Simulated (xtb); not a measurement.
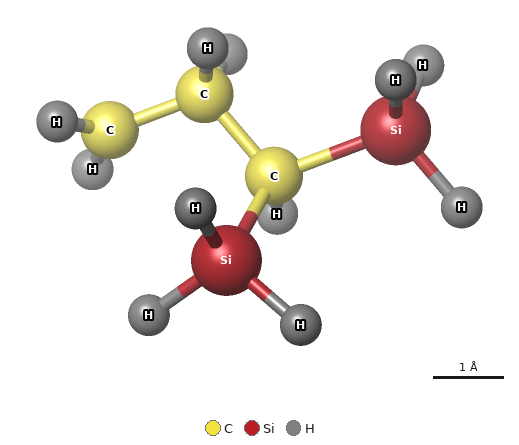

Figure 1. The structure (ball-and-stick view, seen at a tilt). Bond lengths as drawn: C–C 1.47 to 1.55 Å, C–H 1.07 to 1.10 Å, C–Si 1.90 to 1.91 Å and H–Si 1.46 to 1.47 Å.

Energy and gradient calculation of C₃H₁₁Si₂

The run: energy and gradient calculation of C₃H₁₁Si₂, multiplicity 2, SMILES [CH2]CC([SiH3])[SiH3]. Method and program: GFN0-xTB (xtb 6.7.1).

The geometry comes from this level: GFN2-xTB.

**Input file (coord)**
```
$coord angs
    -0.1095600     2.1597700     0.2659500  C
     0.6359100     0.9426600     0.6012200  C
     0.2703300    -0.1984100    -0.3852600  C
     1.1294000    -1.8211600     0.1163800  Si
    -1.6262600    -0.3185800    -0.5544600  Si
     0.0957200     2.6761500    -0.6527200  H
    -0.8978700     2.5290800     0.8918300  H
     0.4077300     0.6240100     1.6200000  H
     1.7179000     1.1137300     0.5320400  H
     0.6583400     0.0872000    -1.3692400  H
     0.8798400    -2.8457500    -0.8975700  H
     0.6255000    -2.2641300     1.4178400  H
     2.5742800    -1.5878600     0.2207100  H
    -1.9629300    -1.5703000    -1.2398100  H
    -2.1630100     0.7925600    -1.3429300  H
    -2.2353100    -0.3189800     0.7760200  H
$end
```

**File input.inp**
```
$chrg 0
$spin 1
$end
```

Launched with:
```bash
xtb coord -I input.inp --grad --gfn0 --parallel 1 > xtb.out
```

**Output**
```
* xtb version 6.7.1
   ID    Z sym.   atoms
    1    6 C      1-3
    2   14 Si     4, 5
    3    1 H      6-16

           -------------------------------------------------
          |                Calculation Setup                |
           -------------------------------------------------

          program call               : xtb coord -I input.inp --grad --gfn0 --parallel 1
          coordinate file            : coord
          omp threads                :                     1

########################################################################
[WARNING] Please study the warnings concerning your input carefully
-1- prog_main_parseArguments: The use of '--gfn0' is discouraged, please use '--gfn 0' next time
########################################################################

           -------------------------------------------------
          |                 G F N 0 - x T B                 |
           -------------------------------------------------

      * Hamiltonian:
        H0-scaling (s, p, d)           2.000000    2.486800    2.270000
        zeta-weighting                 1.000000
      * Dispersion:
        s8                             2.850000
        a1                             0.800000
        a2                             4.600000
        s9                             0.000000
      * Repulsion:
        kExp                           1.500000
        rExp                           1.000000
      * Coulomb:
        alpha                          0.000000
        third order                    atomic
        anisotropic                    false
      * Polar bond correction:
        rad-shift                      0.053700
        strength                      -0.012900
        en-exp                         3.484700
        en-scale                       0.509700

          ...................................................
          :                      SETUP                      :
          :.................................................:
          :  # basis functions                  54          :
          :  # atomic orbitals                  52          :
          :  # shells                           34          :
          :  # electrons                        31          :
          :  electronic temp.          300.0000000     K    :
          :  accuracy                    1.0000000          :
          :  -> integral cutoff          0.2500000E+02      :
          :  -> integral neglect         0.1000000E-07      :
          ...................................................
  Checking positiv definite overlap ...  done.

         #    Occupation            Energy/Eh            Energy/eV
      -------------------------------------------------------------
         1        2.0000           -0.6404271             -17.4269
       ...           ...                  ...                  ...
        10        2.0000           -0.4766107             -12.9692
        11        2.0000           -0.4753641             -12.9353
        12        2.0000           -0.4734380             -12.8829
        13        2.0000           -0.4728209             -12.8661
        14        2.0000           -0.4503201             -12.2538
        15        2.0000           -0.4244467             -11.5498
        16        1.0000           -0.3598224              -9.7913 (HOMO)
        17                         -0.2398477              -6.5266 (LUMO)
        18                         -0.2268485              -6.1729
        19                         -0.2245460              -6.1102
        20                         -0.2177428              -5.9251
        21                         -0.2142161              -5.8291
       ...                                ...                  ...
        52                          1.3554160              36.8827
      -------------------------------------------------------------
                  HL-Gap            0.1199747 Eh            3.2647 eV
             Fermi-level            0.0000000 Eh            0.0000 eV

 EHT (total)                   0 d,  0 h,  0 min,  0.007 sec
 EHT setup                      ...        0 min,  0.000 sec (  1.444%)
 Coordination number            ...        0 min,  0.000 sec (  0.601%)
 EEQ model density              ...        0 min,  0.000 sec (  0.942%)
 D4 Dispersion                  ...        0 min,  0.000 sec (  3.213%)
 Integral evaluation            ...        0 min,  0.002 sec ( 28.872%)
 Cholesky factorization         ...        0 min,  0.000 sec (  1.771%)
 Zeroth order Hamiltonian       ...        0 min,  0.001 sec ( 12.141%)
 Gradient calculation           ...        0 min,  0.003 sec ( 46.432%)

         :::::::::::::::::::::::::::::::::::::::::::::::::::::
         ::                     SUMMARY                     ::
         :::::::::::::::::::::::::::::::::::::::::::::::::::::
         :: total energy             -16.075912161087 Eh    ::
         :: gradient norm              0.012546764487 Eh/a0 ::
         :: HOMO-LUMO gap              3.264676654669 eV    ::
         ::.................................................::
         :: H0 energy                -16.200785560644 Eh    ::
         :: repulsion energy           0.214141238303 Eh    ::
         :: electrostat energy        -0.084169652576 Eh    ::
         :: -> Gsolv                   0.000000000000 Eh    ::
         ::    -> Gsasa                0.000000000000 Eh    ::
         ::    -> Gshift               0.000000000000 Eh    ::
         :: dispersion energy         -0.005098186170 Eh    ::
         :: short-range corr.          0.000000000000 Eh    ::
         :: add. restraining           0.000000000000 Eh    ::
         :: total charge              -0.000000000000 e     ::
         :::::::::::::::::::::::::::::::::::::::::::::::::::::

           -------------------------------------------------
          |                Property Printout                |
           -------------------------------------------------

    * Orbital Energies and Occupations

         #    Occupation            Energy/Eh            Energy/eV
      -------------------------------------------------------------
         1        2.0000           -0.6404271             -17.4269
       ...           ...                  ...                  ...
         4        2.0000           -0.6017567             -16.3746
         5        2.0000           -0.5787802             -15.7494
         6        2.0000           -0.5501159             -14.9694
         7        2.0000           -0.5244995             -14.2724
         8        2.0000           -0.5156629             -14.0319
         9        2.0000           -0.4937708             -13.4362
        10        2.0000           -0.4766107             -12.9692
        11        2.0000           -0.4753641             -12.9353
        12        2.0000           -0.4734380             -12.8829
        13        2.0000           -0.4728209             -12.8661
        14        2.0000           -0.4503201             -12.2538
        15        2.0000           -0.4244467             -11.5498
        16        1.0000           -0.3598224              -9.7913 (HOMO)
        17                         -0.2398477              -6.5266 (LUMO)
        18                         -0.2268485              -6.1729
        19                         -0.2245460              -6.1102
        20                         -0.2177428              -5.9251
        21                         -0.2142161              -5.8291
        22                         -0.2034789              -5.5369
        23                         -0.1534700              -4.1761
        24                         -0.1388066              -3.7771
        25                         -0.1166738              -3.1749
        26                         -0.1149036              -3.1267
        27                         -0.1071808              -2.9165
       ...                                ...                  ...
        52                          1.3554160              36.8827
      -------------------------------------------------------------
                  HL-Gap            0.1199747 Eh            3.2647 eV
             Fermi-level            0.0000000 Eh            0.0000 eV

     #   Z          covCN         q      C6AA      α(0)
     1   6          2.839    -0.444    43.653    10.793
     2   6          3.837     0.051    22.065     6.765
     3   6          3.649    -0.492    35.971     8.710
     4  14          3.692     0.501   137.383    21.669
     5  14          3.697     0.514   136.922    21.631
     6   1          0.926     0.160     1.324     1.799
     7   1          0.926     0.155     1.360     1.824
     8   1          0.924     0.046     2.365     2.405
     9   1          0.924     0.051     2.304     2.374
    10   1          0.924     0.132     1.517     1.926
    11   1          0.918    -0.116     6.171     3.885
    12   1          0.918    -0.114     6.096     3.862
    13   1          0.917    -0.112     6.004     3.832
    14   1          0.918    -0.119     6.279     3.919
    15   1          0.918    -0.104     5.706     3.736
    16   1          0.918    -0.108     5.865     3.788

 Mol. C6AA /au·bohr⁶  :       3814.644588
 Mol. C8AA /au·bohr⁸  :     132100.270148
 Mol. α(0) /au        :        102.918298

Wiberg/Mayer (AO) data.
largest (>0.10) Wiberg bond orders for each atom

 ---------------------------------------------------------------------------
     #   Z sym  total        # sym  WBO       # sym  WBO       # sym  WBO
 ---------------------------------------------------------------------------
     1   6      3.264 --     2      1.104     6      0.985     7      0.983
     2   6      3.988 --     1      1.104     8      0.967     9      0.948
                             3      0.927
     3   6      3.836 --    10      0.929     2      0.927     5      0.927
                             4      0.913
     4  14      3.773 --     3      0.913    13      0.889    12      0.888
                            11      0.886
     5  14      3.801 --     3      0.927    15      0.891    16      0.890
                            14      0.884
     6   1      0.986 --     1      0.985
     7   1      0.988 --     1      0.983
     8   1      0.984 --     2      0.967
     9   1      0.988 --     2      0.948
    10   1      0.987 --     3      0.929
    11   1      0.909 --     4      0.886
    12   1      0.909 --     4      0.888
    13   1      0.906 --     4      0.889
    14   1      0.907 --     5      0.884
    15   1      0.910 --     5      0.891
    16   1      0.908 --     5      0.890
 ---------------------------------------------------------------------------

Topologies differ in total number of bonds
Writing topology from bond orders to xtbtopo.mol

 dipole moment from electron density (au)
     X       Y       Z
   0.2948   0.1593  -0.0114  total (Debye):    0.852

           -------------------------------------------------
          | TOTAL ENERGY              -16.075912161087 Eh   |
          | GRADIENT NORM               0.012546764487 Eh/α |
          | HOMO-LUMO GAP               3.264676654669 eV   |
           -------------------------------------------------

------------------------------------------------------------------------
------------------------------------------------------------------------
 total:
 *  cpu-time:     0 d,  0 h,  0 min,  0.020 sec
 * ratio c/w:     0.985 speedup
 SCF:
 *  cpu-time:     0 d,  0 h,  0 min,  0.007 sec
 * ratio c/w:     0.984 speedup
```

**Results in brief**

| quantity | value |
| --- | --- |
| outcome | converged |
| electrons treated | 31 |
| total energy | −16.075912 hartree |
| dispersion energy | −0.005098 hartree |
| basis functions | 54 |
| largest force | 0.286 eV/Å |
| dipole moment | 0.85 D |
| hardware | 1 thread of Arm Neoverse N1, 98 GiB of memory available, shared host |
| peak memory | 0.071 GiB |
